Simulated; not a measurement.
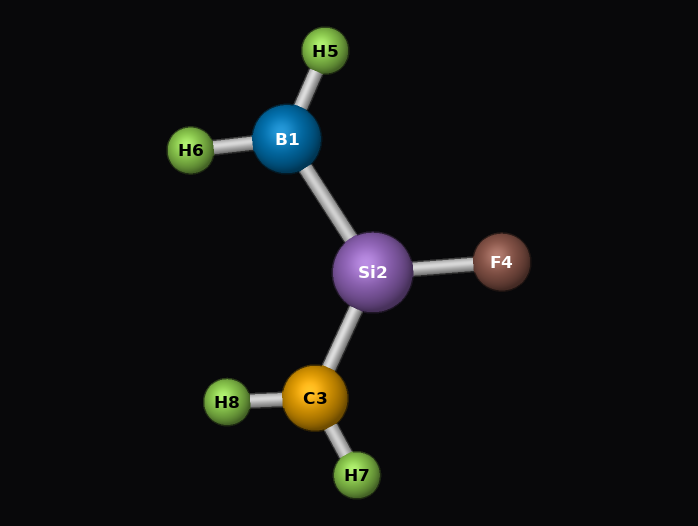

The questions are on Mulliken charges. Computed geometry: PBE0-D4/def2-TZVP optimisation. No frequency run is at hand to confirm it as a minimum. Method: RKS PBE0-D4/def2-TZVP.

Q: Which atom carries the highest charge (most positive or least negative)?

A: Si2 (0.49 e).

Q: And the lowest?

A: C3 (−0.46 e).

Give the Mulliken charges atom by atom.

```
atom  value (e)
  B1      −0.14
 Si2       0.49
  C3      −0.46
  F4      −0.30
  H5       0.05
  H6       0.05
  H7       0.16
  H8       0.16
```

Mulliken values depend strongly on the basis set and can even reverse the polarity of a bond.

The PBE0-D4/def2-TZVP run behind this (8 atoms in its input) took 21 s of wall time on 2 threads of Arm Neoverse V2. The host was shared, and the program was a development build.
